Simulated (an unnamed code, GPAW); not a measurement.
# Screening of a field by 2H-NbSSe under Y2NS2 MXene, AA, part 3 of 3

Wanted: the out-of-plane polarisability of 2H-NbSSe under Y2NS2 MXene, AA.

GPAW 26.7.0 and the unnamed code; unnamed-code plane waves; layer without images along its normal, relaxation of atoms and in-plane cell, with D3(BJ) dispersion (the session's first sound run).

So far. Step 8 (In a field): The dipole is now -0.0151 e Å, against -0.093 in the run without a field. Step 9 (Field on): The dipole is now 0.0630 e Å, against -0.093 in the run without a field.

### Step 10. Field on

Level of this step: GPAW, PAW setups; slab in vacuum (GPAW).

Contents of run.py:

```python
import json
import numpy as np
from ase import Atoms
from gpaw import GPAW, PW
from gpaw.external import ConstantElectricField

slab = Atoms(
    ['Se', 'Nb', 'S', 'S', 'Y', 'N', 'Y', 'S'],
    positions=[
        [0.00000, 2.08569, 7.00000],
        [0.00000, -0.00000, 8.63638],
        [-0.00000, 2.08569, 9.96426],
        [-0.00000, 2.08569, 12.08141],
        [1.80626, 1.04285, 13.85375],
        [-0.00000, -0.00000, 14.94895],
        [-0.00000, 2.08569, 16.63232],
        [1.80626, 1.04285, 18.09443]],
    cell=[[3.61252, 0.0, 0.0], [-1.80626, 3.12854, 0.0], [0.0, 0.0, 25.0944]],
    pbc=[True, True, False])

slab.calc = GPAW(mode=PW(500), xc='PBE', kpts={'size': (9, 9, 1), 'gamma': True},
                 occupations={'name': 'fermi-dirac', 'width': 0.05}, nbands='160%',
                 convergence={'density': 1e-05}, maxiter=200,
                 poissonsolver={'dipolelayer': 'xy'},
                 external=ConstantElectricField(0.3, [0, 0, 1]),
                 symmetry={'tolerance': 1e-3}, txt='slab.txt')
result = {}
energy = slab.get_potential_energy()
fermi = slab.calc.get_fermi_level()
v = slab.calc.get_electrostatic_potential().mean((0, 1)) - fermi
n = slab.calc.get_pseudo_density().mean((0, 1))
L = slab.cell[2, 2]
z = np.arange(len(v)) * L / len(v)
low, high = slab.positions[:, 2].min(), slab.positions[:, 2].max()
below, above = np.interp([low - 4.8, high + 4.8], z, v)
slopes = [np.interp(x, z, np.gradient(v, z)) for x in (low - 4.8, high + 4.8)]
eps = np.array([[slab.calc.get_eigenvalues(k, s) for k in range(len(slab.calc.get_ibz_k_points()))]
                for s in range(slab.calc.get_number_of_spins())]) - fermi
top, bottom = eps[eps < 0].max(), eps[eps > 0].min()
dipole = slab.get_dipole_moment()[2]
print(f'energy {energy:.4f} eV, Fermi level {fermi:.4f} eV, dipole {dipole:.5f} e A')
print(f'potential 4.8 A off the faces, from the Fermi level: lower {below:.4f} eV, upper {above:.4f} eV')
print(f'slope of the potential there: lower {slopes[0]:.5f}, upper {slopes[1]:.5f} eV/A')
print(f'nearest levels on the mesh: {top:.4f} and {bottom:.4f} eV')
print('magnetic moment', round(slab.get_magnetic_moment(), 3))
result.update(energy=energy, fermi=fermi, dipole=dipole, below=below, above=above, slopes=slopes, edges=[top, bottom],
              z=z.tolist(), v=v.tolist(), n=n.tolist(), positions=slab.positions.tolist(),
              forces=slab.get_forces(apply_constraint=False).tolist(), moments=slab.get_magnetic_moments().tolist())
json.dump(result, open('result.json', 'w'))
```

Command:

```console
$ OMP_NUM_THREADS=1 OPENBLAS_NUM_THREADS=1 python run.py
```

Log:

```text
energy -53.1298 eV, Fermi level 1.3602 eV, dipole 0.14113 e A
potential 4.8 A off the faces, from the Fermi level: lower 7.1021 eV, upper 4.8421 eV
slope of the potential there: lower -0.00026, upper 0.00039 eV/A
nearest levels on the mesh: -0.3050 and 0.3134 eV
magnetic moment 0.0
```

The dipole is now 0.141 e Å, against -0.093 in the run without a field.

### Step 11. The series

The members are put on one axis.

This step: induced dipole against applied field (GPAW 26.7.0).

Dipole along the normal against field:

| field (V/Å) | dipole along the normal (e·Å) |
| --- | --- |
| -0.200 | -0.249 |
| -0.100 | -0.171 |
| -0.050 | -0.132 |
| 0.000 | -0.0929 |
| 0.050 | -0.0542 |
| 0.100 | -0.0151 |
| 0.200 | 0.0630 |
| 0.300 | 0.141 |

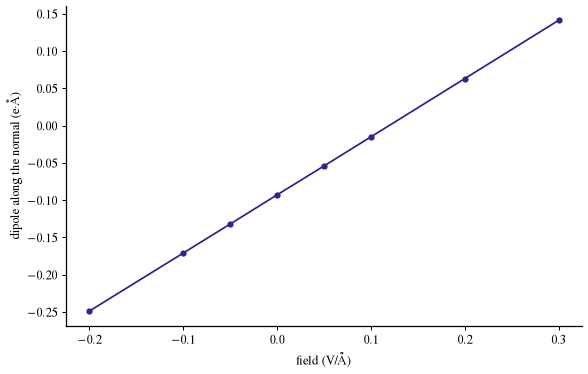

Dipole along the normal against field.

### Step 12. A changed run

One more run, with changed settings.

This step: GPAW, PAW setups; slab in vacuum (GPAW 26.7.0).

run.py: that of step 10 with these lines changed.

```diff
@@ -22,5 +22,5 @@
                  occupations={'name': 'fermi-dirac', 'width': 0.05}, nbands='160%',
-                 convergence={'density': 1e-05}, maxiter=200,
+                 convergence={'density': 1e-05}, maxiter=75,
                  poissonsolver={'dipolelayer': 'xy'},
-                 external=ConstantElectricField(0.3, [0, 0, 1]),
+                 external=ConstantElectricField(3.0, [0, 0, 1]),
                  symmetry={'tolerance': 1e-3}, txt='slab.txt')
```

Log:

```text
energy -56.9272 eV, Fermi level -0.6157 eV, dipole 2.94468 e A
potential 4.8 A off the faces, from the Fermi level: lower 33.4418 eV, upper -11.7361 eV
slope of the potential there: lower -1.90931, upper 0.04834 eV/A
nearest levels on the mesh: -0.0095 and 0.2908 eV
magnetic moment 0.0
```

The run finished. A setting was moved off its sound value on purpose, so it serves as a test and not as the result.

The fault put into the input: a field far too strong (field = 3.0).

The two runs compared:

| quantity | this run | sound run | difference |
| --- | --- | --- | --- |
| dipole along the normal (e·Å) | 2.9447 | -0.092932 | 3.04 |

The dipole along the normal changes sign: 2.94 e·Å against -0.0929 e·Å.

### Step 13. What came out

```yaml
work_function_upper_and_lower_face_fermi_level_placed_in_the_gap_by_the_smearing: 6.616 and 5.125 eV
ionisation_energy_from_the_upper_face_highest_filled_level_on_the_mesh: 6.91 eV
electron_affinity_from_the_upper_face_lowest_empty_kohn_sham_level_on_the_mesh: 6.32 eV
dipole_along_the_normal: -0.0929 e Å
induced_dipole_per_field: 0.780 e Å per V/Å
out_of_plane_polarisability_per_area_alpha_eps_0_a: 12.5 Å
```

In words: The field induces 0.780 e Å per V/Å, a polarisable thickness α/(ε0 A) of 12.5 Å beside 11.1 Å between the outermost nuclei. A perfect conductor would give the distance between its two image planes; a dielectric of thickness t gives t(1 - 1/ε). The two faces differ by 1.5 eV, the step that the slab's dipole makes (e p/(ε0 A) gives 1.5 eV), so the dipole layer is needed. The levels nearest the Fermi level on the mesh lie 0.587 eV apart, so the slab is gapped there: the smearing puts the Fermi level inside the gap, and from either face the ionisation energy is the work function plus 0.29 eV. Both are Kohn-Sham levels on the mesh, and semilocal gaps are too small, so the affinity tends to come out too large and the ionisation energy too small. The induced dipole is linear in the field over this range. The starting lattice was a guess from atomic radii; the relaxation moved it by 6 %. The layers' spacing was relaxed with a D3(BJ) dispersion term, which the later single points do not need. The two layers were forced onto one 1×1 cell, so each is strained from its own lattice constant, in some pairs by much; the numbers describe this forced stack. The layer's cell and atoms come from the relaxation; spin-orbit coupling and temperature are left out.

[Logs are printed without paths, hosts, clocks, repeated set-up lines and the standing remarks that a program may print on its own settings, such as how far it seeks lower states.]

[Hosts, paths, dates, database ids (printed as entryN), source tags and the programs' standing remarks are cut or masked in the printed files.]
